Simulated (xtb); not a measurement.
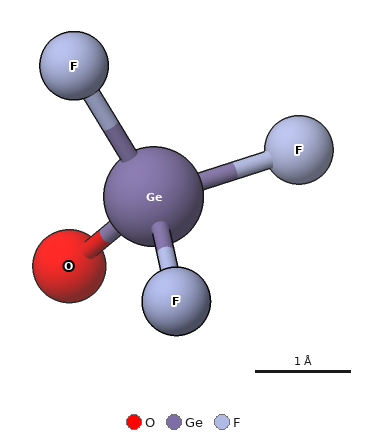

**Figure 1.** The input geometry (ball-and-stick view, seen at a tilt). Sticks mark near contacts.

## Run report: GeOF3, frequency calculation

GeOF3, multiplicity 2, computed with GFN-FF, ALPB solvent dioxane (xtb 6.7.1).

The geometry was optimised with GFN-FF/ALPB(dioxane).

### Input file (coord)
```
$coord
     -1.105754344564      0.208569072375      2.967909365031  o
      0.008409281255     -0.025719172556      0.013851692494  ge
      2.665723260442     -1.884907323008     -0.026286090394  f
     -2.236906608242     -1.354706864222     -1.912780783346  f
      0.762825744728      2.917510369287     -1.120928845344  f
$end
```

### File xtb.inp
```
$symmetry
   desy=0.05
$hess
   step=0.02
$thermo
   sthr=1
$end
```

Run as:
```bash
xtb coord --gfnff --dipole --hess --alpb dioxane reference -u 1 --input xtb.inp > xtb.out
```

### What the program printed
```
* xtb version 6.7.1
   ID    Z sym.   atoms
    1    8 o      1
    2   32 ge     2
    3    9 f      3-5

           -------------------------------------------------
          |                Calculation Setup                |
           -------------------------------------------------

          program call               : xtb coord --gfnff --dipole --hess --alpb dioxane reference -u 1 --input xtb.inp
          coordinate file            : coord
          omp threads                :                     1

          ==================== Thresholds ====================
          CN  :   150.00000
          rep :   500.00000
          disp:  2500.00000
          HB1 :   250.00000
          HB2 :   450.00000

          Pauling EN used:
          Z : 8  EN :  3.44
          Z : 9  EN :  3.98
          Z :32  EN :  2.01
          electric field strengths (au): 0.000

           -------------------------------------------------
          |           Force Field Initialization            |
           -------------------------------------------------

          distances ...
          ----------------------------------------
          generating topology and atomic info file ...
          pair mat ...
          computing topology distances matrix with Floyd-Warshall algo ...
          making topology EEQ charges ...
          #fragments for EEQ constrain: 1
          ----------------------------------------
          generating topology and atomic info file ...
          pair mat ...
          computing topology distances matrix with Floyd-Warshall algo ...
          making topology EEQ charges ...
          #fragments for EEQ constrain: 1
          rings ...
          # BATM   0
          # H in HB   0

  atom   neighbors  erfCN metchar sp-hybrid imet pi  qest     coordinates
    1  o       1    0.98   0.00         2    0    0  -0.263   -1.105754    0.208569    2.967909
    2  ge      4    3.49   0.00         3    0    0   0.605    0.008409   -0.025719    0.013852
    3  f       1    0.98   0.00         0    0    0  -0.114    2.665723   -1.884907   -0.026286
    4  f       1    0.98   0.00         0    0    0  -0.114   -2.236907   -1.354707   -1.912781
    5  f       1    0.98   0.00         0    0    0  -0.114    0.762826    2.917510   -1.120929

          #atoms :   5
          #bonds :   4
          #angl  :   6
          #tors  :   0
          #nmol  :   1
          #optfrag :   1
           -------------------------------------------------
          |                   G F N - F F                   |
          |          A general generic force-field          |
          |                  Version 1.0.3                  |
           -------------------------------------------------
      * Solvation model:               ALPB
        Solvent                        dioxane
        Parameter file                 internal GFN-FF/ALPB
        Dielectric constant                2.2099E+00
        Reference state                gsolv=reference [X=1]
        Free energy shift                  2.6312E-03 Eh       1.6511E+00 kcal/mol
        Temperature                        2.9815E+02 K
        Density                            1.0300E+00 kg/L
        Solvent mass                       8.8110E+01 g/mol
        Interaction kernel             P16
        Born radius scaling (c1)           1.1217E+00
        Born radii integrator          GBOBC
        Born offset                        0.0000E+00 a0       0.0000E+00 AA
        H-bond correction              true
        Ion screening                  false
        Surface tension                    1.0000E-05 Eh       1.5569E+01 dyn/cm
        Grid points                               230 per atom
          Number of HB bonds (bound hydrogen)     0
          Number of HB bonds (unbound hydrogen)   0
          Number of XB bonds                      0

 E+G (total)                   0 d,  0 h,  0 min,  0.000 sec
 distance/D3 list               ...        0 min,  0.000 sec (  0.678%)
 non bonded repulsion           ...        0 min,  0.000 sec (  6.286%)
 dCN                            ...        0 min,  0.000 sec (  1.803%)
 EEQ energy and q               ...        0 min,  0.000 sec (  5.293%)
 D3                             ...        0 min,  0.000 sec (  6.990%)
 EEQ gradient                   ...        0 min,  0.000 sec ( 14.071%)
 bonds                          ...        0 min,  0.000 sec (  4.391%)
 bend and torsion               ...        0 min,  0.000 sec (  3.831%)
 bonded ATM                     ...        0 min,  0.000 sec (  0.314%)
 HB/XB (incl list setup)        ...        0 min,  0.000 sec ( 10.425%)
 GBSA                           ...        0 min,  0.000 sec ( 53.003%)

         :::::::::::::::::::::::::::::::::::::::::::::::::::::
         ::                     SUMMARY                     ::
         :::::::::::::::::::::::::::::::::::::::::::::::::::::
         :: total energy              -0.360928364269 Eh    ::
         :: total w/o Gsolv           -0.358944640944 Eh    ::
         :: total w/o Gsasa/hb        -0.361876486305 Eh    ::
         :: gradient norm              0.000220112055 Eh/a0 ::
         ::.................................................::
         :: bond energy               -0.291399410373 Eh    ::
         :: angle energy               0.012235639823 Eh    ::
         :: torsion energy             0.000000000000 Eh    ::
         :: repulsion energy           0.028421802908 Eh    ::
         :: electrostat energy        -0.106793027320 Eh    ::
         :: dispersion energy         -0.001409645981 Eh    ::
         :: HB energy                  0.000000000000 Eh    ::
         :: XB energy                  0.000000000000 Eh    ::
         :: bonded atm energy          0.000000000000 Eh    ::
         :: external energy            0.000000000000 Eh    ::
         :: -> Gsolv                  -0.001983723325 Eh    ::
         ::    -> Gborn               -0.002931845361 Eh    ::
         ::    -> Gsasa               -0.001683095803 Eh    ::
         ::    -> Ghb                  0.000000000000 Eh    ::
         ::    -> Gshift               0.002631217839 Eh    ::
         :: add. restraining           0.000000000000 Eh    ::
         :: total charge              -0.000000000000 e     ::
         :::::::::::::::::::::::::::::::::::::::::::::::::::::

           -------------------------------------------------
          |                Numerical Hessian                |
           -------------------------------------------------
step length          :   0.02000
SCC accuracy         :   0.30000
Hessian scale factor :   1.00000
frozen atoms in %    :   0.00000    0
RMS gradient         :   0.00022
estimated CPU  time      0.00 min

writing file <hessian>.

 projected vibrational frequencies (cm⁻¹)
eigval :       -0.00    -0.00    -0.00     0.00     0.00     0.00
eigval :      214.56   215.51   216.57   252.09   252.37   556.84
eigval :      635.22   635.24   689.90
           -------------------------------------------------
          |                Property Printout                |
           -------------------------------------------------

molecular dipole:
                 x           y           z       tot (Debye)
 q only:        0.198      -0.042      -0.525       1.430
           -------------------------------------------------
          |               Frequency Printout                |
           -------------------------------------------------
 projected vibrational frequencies (cm⁻¹)
eigval :       -0.00    -0.00    -0.00     0.00     0.00     0.00
eigval :      214.56   215.51   216.57   252.09   252.37   556.84
eigval :      635.22   635.24   689.90
 reduced masses (amu)
   1: 22.41   2: 33.65   3: 32.97   4: 38.22   5: 39.86   6: 24.20   7: 28.82   8: 29.00
   9: 30.75  10: 18.37  11: 18.32  12: 19.64  13: 35.00  14: 35.01  15: 30.66
 IR intensities (km·mol⁻¹)
Molecule has the following symmetry elements: (C3) 3*(sigma)
It seems to be the C3v point group
   1:  0.23   2:  0.25   3:  0.23   4:  0.05   5:  0.01   6:  0.47   7:  6.07   8:  6.00
   9:  3.69  10:  1.47  11:  1.37  12:  0.46  13:  2.96  14:  2.95  15:  0.38
 Raman intensities (Ä⁴*amu⁻¹)
   1:  0.00   2:  0.00   3:  0.00   4:  0.00   5:  0.00   6:  0.00   7:  0.00   8:  0.00
   9:  0.00  10:  0.00  11:  0.00  12:  0.00  13:  0.00  14:  0.00  15:  0.00
 output can be read by thermo (or use thermo option).
 writing <g98.out> molden fake output.
 recommended (thermochemical) frequency scaling factor: 1.0
           -------------------------------------------------
          |             Thermodynamic Functions             |
           -------------------------------------------------

c3v symmetry found (for desy threshold:  0.50E-01) used in thermo

          ...................................................
          :                      SETUP                      :
          :.................................................:
          :  # frequencies                           9      :
          :  # imaginary freq.                       0      :
          :  linear?                             false      :
          :  only rotor calc.                    false      :
          :  symmetry                              c3v      :
          :  rotational number                       3      :
          :  scaling factor                  1.0300000      :
          :  rotor cutoff                    1.0000000 cm⁻¹ :
          :  imag. cutoff                  -20.0000000 cm⁻¹ :
          :.................................................:

    mode    ω/cm⁻¹     T·S(HO)/kcal·mol⁻¹    T·S(FR)/kcal·mol⁻¹   T·S(vib)
   ------------------------------------------------------------------------
       1    221.00    -0.58165 (100.00%)    -0.61613 (  0.00%)    -0.58165
       2    221.97    -0.57929 (100.00%)    -0.61483 (  0.00%)    -0.57929
       3    223.07    -0.57664 (100.00%)    -0.61338 (  0.00%)    -0.57664
       4    259.66    -0.49614 (100.00%)    -0.56840 (  0.00%)    -0.49614
       5    259.94    -0.49557 (100.00%)    -0.56808 (  0.00%)    -0.49557
   ------------------------------------------------------------------------

   temp. (K)  partition function   enthalpy   heat capacity  entropy
                                   cal/mol     cal/K/mol   cal/K/mol   J/K/mol
 298.15  VIB   8.29                 1929.840     12.651     10.676
         ROT  0.429E+05              888.752      2.981     24.178
         INT  0.356E+06             2818.592     15.632     34.854
         TR   0.170E+28             1481.254      4.968     40.820
         TOT                        4299.8463    20.6004    75.6740   316.6201

       T/K    H(0)-H(T)+PV         H(T)/Eh          T*S/Eh         G(T)/Eh
   ------------------------------------------------------------------------
    298.15    0.685224E-02    0.154600E-01    0.359552E-01   -0.204952E-01
   ------------------------------------------------------------------------

         :::::::::::::::::::::::::::::::::::::::::::::::::::::
         ::                  THERMODYNAMIC                  ::
         :::::::::::::::::::::::::::::::::::::::::::::::::::::
         :: total free energy          -0.381423570424 Eh   ::
         ::.................................................::
         :: total energy               -0.360928364945 Eh   ::
         :: zero point energy           0.008607718027 Eh   ::
         :: G(RRHO) w/o ZPVE           -0.029102923506 Eh   ::
         :: G(RRHO) contrib.           -0.020495205479 Eh   ::
         :::::::::::::::::::::::::::::::::::::::::::::::::::::

           -------------------------------------------------
          | TOTAL ENERGY               -0.360928364945 Eh   |
          | TOTAL ENTHALPY             -0.345468405665 Eh   |
          | TOTAL FREE ENERGY          -0.381423570424 Eh   |
          | GRADIENT NORM               0.000220105715 Eh/α |
           -------------------------------------------------
########################################################################
[WARNING] Runtime exception occurred
-1- gfnff_setup: Could not read topology file.
########################################################################

------------------------------------------------------------------------
------------------------------------------------------------------------
 total:
 *  cpu-time:     0 d,  0 h,  0 min,  0.003 sec
 * ratio c/w:     0.999 speedup
 SCF:
 *  cpu-time:     0 d,  0 h,  0 min,  0.000 sec
 * ratio c/w:     0.996 speedup
 analytical hessian:
 *  cpu-time:     0 d,  0 h,  0 min,  0.001 sec
 * ratio c/w:     1.000 speedup
```

### File vibspectrum
```
$vibrational spectrum
#  mode     symmetry     wave number   IR intensity    selection rules
#                         cm**(-1)      (km*mol⁻¹)        IR
     1                      -0.00         0.00000          -
     2                      -0.00         0.00000          -
     3                      -0.00         0.00000          -
     4                       0.00         0.00000          -
     5                       0.00         0.00000          -
     6                       0.00         0.00000          -
     7        a            214.56         6.07274         YES
     8        a            215.51         6.00024         YES
     9        a            216.57         3.69317         YES
    10        a            252.09         1.47060         YES
    11        a            252.37         1.37331         YES
    12        a            556.84         0.45903         YES
    13        a            635.22         2.95629         YES
    14        a            635.24         2.95342         YES
    15        a            689.90         0.38271         YES
$end
```

### Standard error
```
normal termination of xtb
```

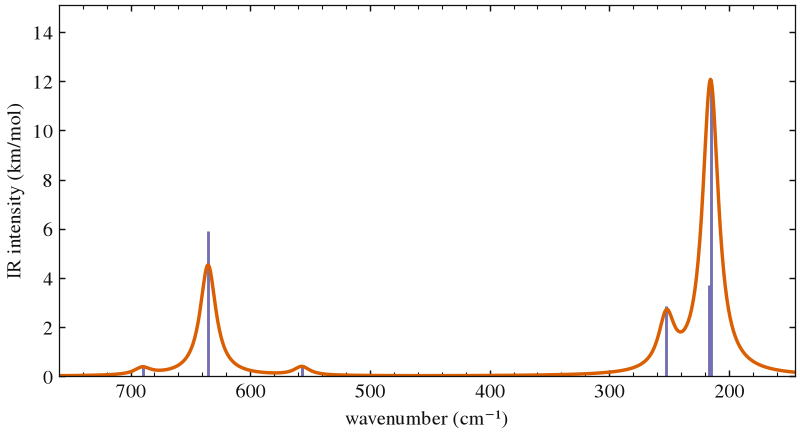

**Figure 2.** Harmonic infrared spectrum, unscaled: sticks (degenerate modes added up, dark ones marked on the axis) with a Lorentzian envelope of 16 cm⁻¹ full width, scaled to the tallest stick. 9 modes from 215 to 690 cm⁻¹, none imaginary. The strongest line is at 215 cm⁻¹ (12.1 km/mol). All modes, in cm⁻¹ (km/mol): 215 (6.1), 216 (6.0), 217 (3.7), 252 (1.5), 252 (1.4), 557 (0.5), 635 (3.0), 635 (3.0), 690 (0.4).

### Summary

- outcome: converged
- total energy: −0.360928 hartree
- dispersion energy: −0.001410 hartree
- solvation energy: −0.001984 hartree
- zero-point energy: 0.008608 hartree
- dipole moment: 1.43 D
- wavenumbers, lowest and highest: 215 and 690 cm⁻¹
- hardware: 1 thread of Intel Xeon (Granite Rapids), 176 GiB of memory available, shared host
- peak memory: 0.075 GiB

Settings chosen away from the usual ones: method = gfn-ff; task = frequencies; x = {"symmetry_threshold": 0.05, "hess_step": 0.02, "rotor_cutoff": 1}; geo = {"prev": 1}; partner = base; sm = ALPB; solvent = dioxane.
